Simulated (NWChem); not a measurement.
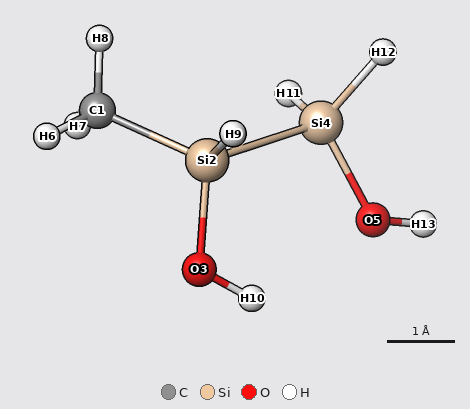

**Figure 1.** The input geometry (ball-and-stick view, seen at a tilt; atoms are numbered from 1 in the order of the input).

**CH8O2Si2: energy and gradient calculation**

System: CH8O2Si2, SMILES C[SiH](O)[SiH2]O.
Method: BP86/6-31+G*, RKS (NWChem 7.3.0).

The geometry comes from this level: PBE0-D4/def2-TZVP.

**Log**
```
E = -21019.319815 eV
forces (eV/A):
C    -0.00535   -0.00818   -0.01301
Si   -0.38407   -0.57037   -0.55001
O    -0.10485    0.77303    0.75112
Si   -0.89022   -0.34252    0.06227
O     0.24353    0.96442    0.21793
H    -0.20260    0.32154    0.15802
H     0.14995   -0.18748    0.33471
H    -0.30545   -0.24852   -0.13905
H    -0.12588    0.09354   -0.19921
H     0.89911   -0.02695   -0.27624
H     0.00699   -0.20877    0.14758
H    -0.06423   -0.11699   -0.22430
H     0.78306   -0.44280   -0.26971
dipole (e A): [ 0.1591 -0.3888 -0.1211]
```

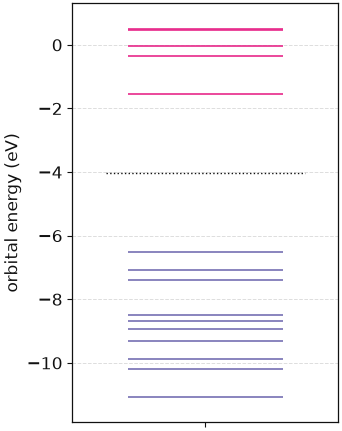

**Figure 2.** Orbital energies near the frontier; the dotted line parts filled from empty levels, and levels within 0.02 eV of each other stand side by side. Highest filled −6.50 eV, lowest empty −1.54 eV, 4.96 eV apart.

This output came from the following input.

**Input**
```python
from ase import Atoms
from ase.calculators.nwchem import NWChem

system = Atoms(['C', 'Si', 'O', 'Si', 'O', 'H', 'H', 'H', 'H', 'H', 'H', 'H', 'H'], positions=[
    [-1.788000, 0.227500, 1.178600],
    [-0.515900, 0.705300, -0.093200],
    [0.554700, 1.765400, 0.593200],
    [0.829900, -1.072200, -0.847900],
    [2.310400, -0.310500, -0.930100],
    [-2.300300, 1.117600, 1.552800],
    [-1.326800, -0.284900, 2.025300],
    [-2.539800, -0.434800, 0.740800],
    [-1.212200, 1.338500, -1.253100],
    [1.459000, 1.679300, 0.279300],
    [0.892900, -2.227500, 0.098200],
    [0.450300, -1.640100, -2.175500],
    [3.071100, -0.824900, -1.203400],
])

calc = NWChem(
    label='calc',
    theory='dft',
    memory='2200 mb',
    basis='6-31+G*',
    basispar='spherical bse',
    dft={'xc': 'becke88 perdew86', 'mult': '1', 'grid': 'fine', 'convergence': 'energy 1e-08', 'iterations': '100', 'mulliken': None},
)
system.calc = calc

forces = system.get_forces()
e = system.get_potential_energy()
print(f"E = {e:.6f} eV")
print("forces (eV/A):")
for s, f in zip(system.symbols, forces):
    print(f"{s:2s} {f[0]:10.5f} {f[1]:10.5f} {f[2]:10.5f}")
print("dipole (e A):", system.get_dipole_moment().round(4))
```

**File calc.nwi**
```
title "calc"

permanent_dir calc

scratch_dir calc

start calc

geometry units angstrom nocenter noautosym noautoz
  C  -1.7880000000000000e+00 2.2750000000000001e-01 1.1786000000000001e+00
  Si -5.1590000000000003e-01 7.0530000000000004e-01 -9.3200000000000005e-02
  O  5.5469999999999997e-01 1.7654000000000001e+00 5.9319999999999995e-01
  Si 8.2989999999999997e-01 -1.0722000000000000e+00 -8.4789999999999999e-01
  O  2.3104000000000000e+00 -3.1050000000000000e-01 -9.3010000000000004e-01
  H  -2.3003000000000000e+00 1.1175999999999999e+00 1.5528000000000000e+00
  H  -1.3268000000000000e+00 -2.8489999999999999e-01 2.0253000000000001e+00
  H  -2.5398000000000001e+00 -4.3480000000000002e-01 7.4080000000000001e-01
  H  -1.2121999999999999e+00 1.3385000000000000e+00 -1.2531000000000001e+00
  H  1.4590000000000001e+00 1.6793000000000000e+00 2.7929999999999999e-01
  H  8.9290000000000003e-01 -2.2275000000000000e+00 9.8199999999999996e-02
  H  4.5029999999999998e-01 -1.6400999999999999e+00 -2.1755000000000000e+00
  H  3.0710999999999999e+00 -8.2489999999999997e-01 -1.2034000000000000e+00
end

memory 2200 mb

basis spherical bse noprint
   * library 6-31+G*
end

dft
  xc becke88 perdew86
  mult 1
  grid fine
  convergence energy 1e-08
  iterations 100
  mulliken
end

task dft gradient
```

Launched with:
```bash
export ASE_NWCHEM_COMMAND="nwchem PREFIX.nwi > PREFIX.nwo"
python run.py
```

**Summary**

| quantity | value |
| --- | --- |
| outcome | converged |
| total energy | −772.445762 hartree |
| basis functions | 114 |
| largest force | 1.083 eV/Å |
| HOMO | −6.50 eV |
| LUMO | −1.54 eV |
| dipole moment | 2.10 D |
| hardware | 1 thread of Intel Xeon (Sapphire Rapids), 16 GiB of memory available, shared host |
| wall time | 72 s |
| peak memory | 0.14 GiB |
